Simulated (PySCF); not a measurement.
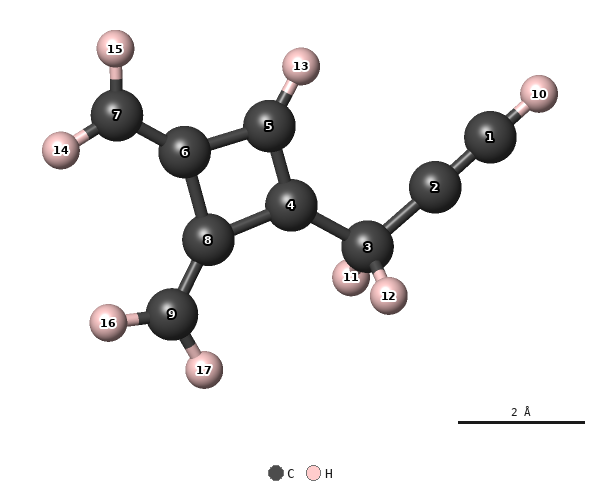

Fig. 1: The structure as given in the input (ball-and-stick view, seen at a tilt; atoms are numbered from 1 in the order of the input).

**Spin–spin coupling calculation of C9H8**

C9H8, SMILES C#CCC1=CC(=C)C1=C, computed with X3LYP/6-31++G** indirect spin-spin coupling, non-relativistic, IEF-PCM acetonitrile (PySCF 2.14.0).

The geometry comes from this level: GFN2-xTB. It belongs to a series of runs on one base structure; here: solvent acetonitrile; X3LYP/6-31++G**; conv 1e-11; aux def2-universal-jkfit. Figures and captions count atoms from 1; the log counts them from 0 in places.

Log:
```
final grid: 143848 points
cycle   1  E = -347.3911546569  dE =  1.494e+00  |g| = 4.816e-01  |ddm| = 5.561e+01
cycle   2  E = -347.3860544780  dE =  5.100e-03  |g| = 5.052e-01  |ddm| = 1.606e+01
cycle   3  E = -347.4523589351  dE = -6.630e-02  |g| = 1.399e-01  |ddm| = 8.504e+00
cycle   4  E = -347.4574488189  dE = -5.090e-03  |g| = 3.882e-02  |ddm| = 1.760e+00
cycle   5  E = -347.4578108670  dE = -3.620e-04  |g| = 1.425e-02  |ddm| = 4.971e-01
cycle   6  E = -347.4578587353  dE = -4.787e-05  |g| = 3.511e-03  |ddm| = 6.889e-02
cycle   7  E = -347.4578614684  dE = -2.733e-06  |g| = 1.402e-03  |ddm| = 1.568e-02
cycle   8  E = -347.4578619433  dE = -4.749e-07  |g| = 1.976e-04  |ddm| = 1.279e-02
cycle   9  E = -347.4578619505  dE = -7.228e-09  |g| = 1.174e-04  |ddm| = 1.676e-03
cycle  10  E = -347.4578619539  dE = -3.463e-09  |g| = 3.070e-05  |ddm| = 1.033e-03
cycle  11  E = -347.4578619542  dE = -2.232e-10  |g| = 1.235e-05  |ddm| = 3.452e-04
cycle  12  E = -347.4578619542  dE = -4.320e-11  |g| = 1.941e-06  |ddm| = 1.195e-04
cycle  13  E = -347.4578619542  dE = -5.684e-13  |g| = 4.868e-07  |ddm| = 3.746e-05
converged SCF energy = -347.4578619542

Indirect spin-spin couplings (Hz)
  i      j    bonds     total        FC       PSO       DSO        SD
  0 C    9 H    1    246.793   247.620    -1.315     0.489         -
  0 C   10 H    3      5.732     5.623     0.546    -0.437         -
  0 C   11 H    3      5.726     5.618     0.544    -0.436         -
  0 C   12 H    5      0.255     0.335    -0.185     0.105         -
  1 C    9 H    2     37.115    33.718     4.620    -1.222         -
  1 C   10 H    2    -11.134   -11.019    -0.040    -0.074         -
  1 C   11 H    2    -11.131   -11.017    -0.040    -0.074         -
  2 C    9 H    3      3.817     3.925     0.374    -0.482         -
  2 C   10 H    1    165.758   164.129     0.737     0.892         -
  2 C   11 H    1    165.765   164.137     0.736     0.892         -
  2 C   12 H    3      1.257     1.388     0.031    -0.163         -
  2 C   13 H    5      0.527     0.573     0.181    -0.227         -
  2 C   14 H    5      0.436     0.482     0.177    -0.223         -
  2 C   15 H    4     -0.548    -0.462     0.186    -0.271         -
  3 C    9 H    4     -2.267    -2.073     0.029    -0.223         -
  3 C   10 H    2    -11.745   -11.737    -0.068     0.060         -
  3 C   11 H    2    -11.726   -11.718    -0.068     0.059         -
  3 C   12 H    2     -2.972    -1.499    -1.007    -0.466         -
  3 C   13 H    4     -3.130    -3.051     0.257    -0.336         -
  3 C   14 H    4     -2.952    -2.952     0.332    -0.332         -
  3 C   15 H    3     11.527    11.782     0.158    -0.413         -
  3 C   16 H    3      8.031     8.142    -0.125     0.013         -
  4 C   10 H    3      8.138     8.270     0.195    -0.327         -
  4 C   11 H    3      8.135     8.268     0.195    -0.327         -
  4 C   12 H    1    179.138   178.753    -0.509     0.893         -
  4 C   13 H    3     11.767    12.056     0.169    -0.457         -
  4 C   14 H    3      8.272     8.418    -0.108    -0.037         -
  4 C   15 H    4     -3.096    -3.036     0.315    -0.375         -
  4 C   16 H    4     -2.892    -2.868     0.351    -0.375         -
  5 C   10 H    4     -3.762    -3.663     0.140    -0.240         -
  5 C   11 H    4     -3.762    -3.663     0.140    -0.240         -
  5 C   12 H    2      2.210     2.650    -0.089    -0.351         -
  5 C   13 H    2     -4.078    -2.362    -1.331    -0.385         -
  5 C   14 H    2     -4.104    -2.396    -1.311    -0.397         -
  5 C   15 H    3      7.492     7.588    -0.085    -0.011         -
  5 C   16 H    3     10.755    10.967     0.198    -0.411         -
  6 C   10 H    5      3.147     3.226     0.163    -0.241         -
  6 C   11 H    5      3.148     3.227     0.163    -0.242         -
  6 C   12 H    3      0.447     0.661     0.015    -0.229         -
  6 C   13 H    1    176.364   175.300     0.430     0.634         -
  6 C   14 H    1    175.868   174.809     0.436     0.623         -
  6 C   15 H    4     -0.594    -0.526    -0.109     0.040         -
  6 C   16 H    4     -1.021    -0.901     0.225    -0.345         -
  7 C   10 H    3      2.838     2.886    -0.089     0.041         -
  7 C   11 H    3      2.840     2.888    -0.089     0.041         -
  7 C   12 H    3     10.954    11.337     0.170    -0.553         -
  7 C   13 H    3      7.362     7.463    -0.103     0.002         -
  7 C   14 H    3     10.845    11.057     0.199    -0.412         -
  7 C   15 H    2     -4.476    -2.754    -1.351    -0.371         -
  7 C   16 H    2     -4.376    -2.656    -1.349    -0.370         -
  8 C   10 H    4     -1.320    -1.276    -0.074     0.030         -
  8 C   11 H    4     -1.322    -1.278    -0.074     0.030         -
  8 C   12 H    4      2.170     2.318     0.308    -0.456         -
  8 C   13 H    4     -0.580    -0.510    -0.116     0.046         -
  8 C   14 H    4     -1.007    -0.890     0.230    -0.347         -
  8 C   15 H    1    175.582   174.586     0.355     0.641         -
  8 C   16 H    1    175.904   174.900     0.359     0.646         -
  9 H   10 H    4     -3.855    -3.324     1.024    -1.556         -
  9 H   11 H    4     -3.859    -3.327     1.024    -1.556         -
  9 H   13 H    8     -0.229    -0.013     0.400    -0.616         -
  9 H   15 H    7     -0.284    -0.029     0.474    -0.728         -
  9 H   16 H    7     -0.245    -0.030     0.397    -0.611         -
 10 H   11 H    2    -24.494   -24.229     1.802    -2.066         -
 10 H   12 H    4     -2.976    -2.551     0.898    -1.322         -
 10 H   13 H    6     -1.857    -1.606     0.517    -0.768         -
 10 H   14 H    6     -1.838    -1.549     0.598    -0.887         -
 10 H   15 H    5      0.403     0.712     0.597    -0.905         -
 10 H   16 H    5      0.982     0.664    -0.672     0.989         -
 11 H   12 H    4     -2.978    -2.553     0.898    -1.323         -
 11 H   13 H    6     -1.859    -1.608     0.518    -0.768         -
 11 H   14 H    6     -1.839    -1.550     0.598    -0.887         -
 11 H   15 H    5      0.404     0.712     0.596    -0.905         -
 11 H   16 H    5      0.980     0.663    -0.669     0.986         -
 12 H   13 H    4     -1.479    -0.841     1.063    -1.701         -
 12 H   14 H    4     -0.228    -0.274    -0.106     0.151         -
 12 H   15 H    5      0.661     1.170     0.973    -1.482         -
 12 H   16 H    5      0.518     1.020     0.971    -1.473         -
 13 H   14 H    2     -3.923    -3.185     2.806    -3.545         -
 13 H   15 H    5      0.762     0.374    -0.955     1.342         -
 14 H   16 H    5      0.231     0.720     0.919    -1.408         -
 15 H   16 H    2     -4.513    -3.794     2.740    -3.459         -
```

This output came from the following input.

The input:
```
{"job": {"kind": "j", "xc": "X3LYP", "basis": "6-31++G**", "solvent": "acetonitrile", "scf": {"conv": 1e-11, "aux": "def2-universal-jkfit"}}, "charge": 0, "multiplicity": 1}
C      3.736899    -0.101169    -0.292775
C      2.670032    -0.625897    -0.161529
C      1.366692    -1.237887     0.001624
C      0.298167    -0.227143     0.215989
C      0.236468     1.123576     0.297632
C     -1.218872     1.117072     0.516296
C     -2.167216     2.017266     0.705485
C     -1.158022    -0.375096     0.427040
C     -2.016656    -1.375894     0.502098
H      4.676158     0.350220    -0.409896
H      1.127113    -1.831644    -0.889107
H      1.389703    -1.924966     0.856526
H      0.963162     1.910494     0.229623
H     -3.195059     1.729737     0.844281
H     -1.946943     3.071338     0.728443
H     -3.066414    -1.206430     0.669623
H     -1.702210    -2.401547     0.398199
```

The first line tells a small driver script what to run in PySCF; the rest is the geometry in Å.

Launched with:
```bash
OMP_NUM_THREADS=1 python <driver script> task.json out
```

Summary:

```tsv
quantity	value
outcome	converged
total energy	−347.457862 hartree
HOMO	−6.41 eV
LUMO	−0.92 eV
dipole moment	1.00 D
hardware	1 CPU thread, shared host
wall time	38 s
peak memory	1 GiB
```

Remarks:

Settings noted for this run: solvent acetonitrile; X3LYP/6-31++G**; conv 1e-11; aux def2-universal-jkfit.

Hardware: one thread of Arm Neoverse V1. The machine was shared with other jobs.
